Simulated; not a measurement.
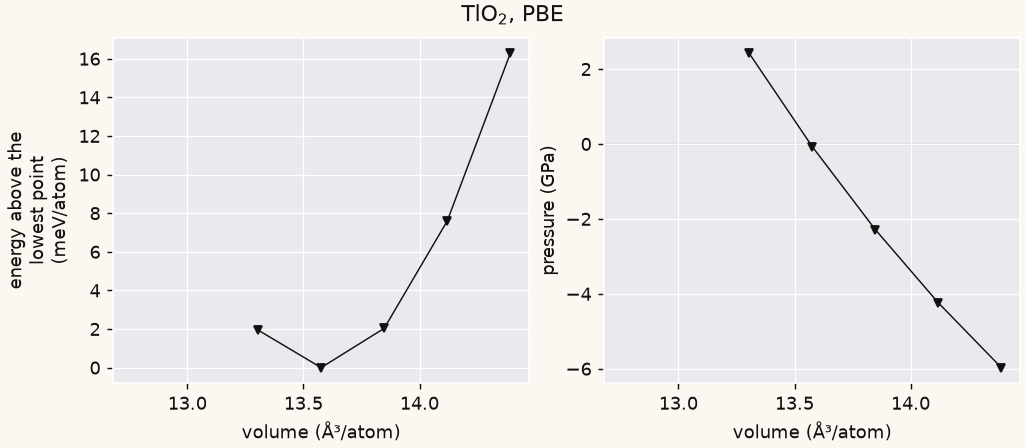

The plot gives the computed energy above the lowest point and pressure against volume for TlO₂, space group Fm-3m (No. 225) (one of a set of cubic test structures, which need not be the stable phase).

How it was computed, with a development build: equation of state of a cubic crystal from periodic Kohn-Sham density functional theory without spin, third-order Birch-Murnaghan fit to the free energies; pressure corrected for the finite basis. Level: PBE, no spin-orbit coupling.

- structure type: fluorite
- atoms in cell: 3
- space group number: 225
- lattice centring: face-centred primitive
- k mesh: 34×34×34
- occupation method: Fermi–Dirac
- occupation width: 0.06123 eV
- wave cutoff: 420 eV
- datasets: soft-1 PAW
- density tolerance: 1e−07 eV
- bands: 17
- density cutoff ratio: 4
- search for lower states: default

The points at volume 12.76 Å³/atom and 13.03 Å³/atom are left out of the plot. What values does the calculation give there?

```
volume (Å³/atom)  energy above the lowest point (meV/atom)  pressure (GPa)
           12.76                                      19.9             8.4
           13.03                                       8.4             5.2
```

Note: cubic model structure, not the ambient form; no spin polarisation, a magnetic state may lie lower; no spin-orbit coupling with 6p elements.
